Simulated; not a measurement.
```sh
dft run in.yaml --threads 2 --pin off --events-out ev --progress --plain --max-ram 4352MiB
```

```yaml
crystal:
  periodic: [false, false, false]
  atoms:
    - {symbol: B, position_ang: [-1.407784, 0.470438, -0.650578]}
    - {symbol: C, position_ang: [-0.137744, 0.293516, 0.112867]}
    - {symbol: C, position_ang: [0.615717, 0.864187, 1.057545]}
    - {symbol: Al, position_ang: [0.714899, -1.387453, -0.500761]}
    - {symbol: H, position_ang: [-1.401526, 0.997429, -1.728817]}
    - {symbol: H, position_ang: [-2.418633, -0.060742, -0.281374]}
    - {symbol: H, position_ang: [0.094449, -2.338976, -1.606145]}
    - {symbol: H, position_ang: [2.088969, -1.706889, 0.218553]}
    - {symbol: H, position_ang: [1.554043, 0.436274, 1.404716]}
    - {symbol: H, position_ang: [0.328056, 1.799144, 1.536755]}
basis:
  gaussian: {orbitals: def2-TZVPP}
hamiltonian: {xc: r2scan, dispersion: d4}
```

Work out the structure from the coordinates.

The molecule is C2H6AlB. This geometry has Cs symmetry. Coordination: 1 B trigonal planar; 2 C trigonal planar; 1 Al trigonal planar.

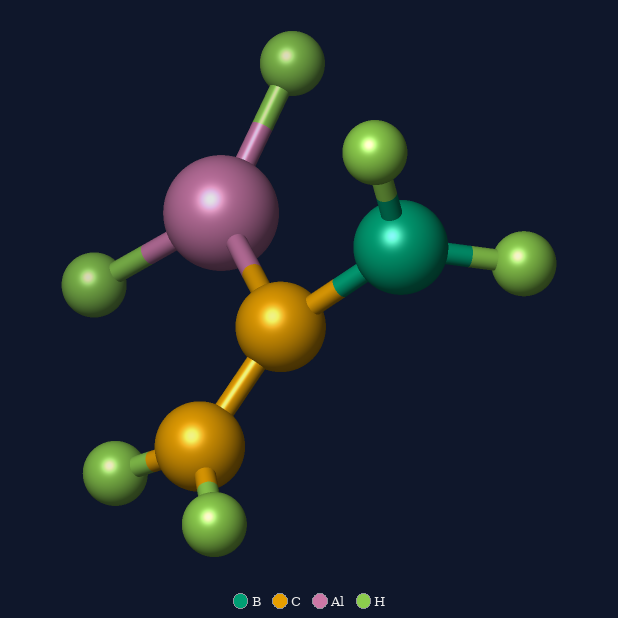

Cost: the r2SCAN-D4/def2-TZVPP run behind this (10 atoms in its input) took 6 s (wall time) on 2 threads of Arm Neoverse V1. The host was shared, and the program was a development build.
